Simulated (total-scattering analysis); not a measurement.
# G(r) of liquid Se

Liquid Se at 600 K, in a periodic box of 64 atoms; ab initio molecular dynamics, DFT, PBE, plane waves, PAW, Langevin thermostat, no spin, fixed volume, run in the unnamed code. The density is 3.90 g/cm³, the mean pressure 1.2 GPa. All curves are averages over 3.4 ps. Such a short run of a small cell gives bond lengths well, but not slow rearrangements or the number of rare bonds. How it was made: a classical melt of Si with the elements renamed and the cell rescaled, then run at 980 K with the same functional and set to 600 K at once.

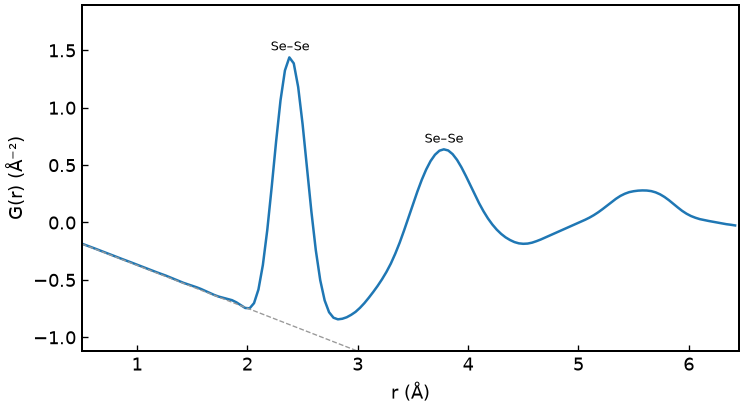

The first peak marks the nearest neighbours, whose g(r) is highest at 2.38 Å; up to the first minimum of g(r), at 2.80 Å, there are 2.0 of them. Further peaks are lower, because the order fades with distance. At small r no two atoms meet, and G(r) follows −4πρ₀r (dashed) with ρ₀ = 0.0297 atoms per Å³. Measured curves are checked by that slope. The curve includes the broadening of a measurement up to Q = 20 Å⁻¹ with a Lorch window.

Unless a measurement is named, the values are calculated.

Cost of the run (unnamed code, dynamics of 1518 steps, PBE, Se, 64 atoms, k-mesh 1×1×1, cutoff 420 eV): 12 min of wall time on 1 × NVIDIA GB200 (shared by up to 2 runs) with 16 threads of Arm Neoverse V2, shared host.
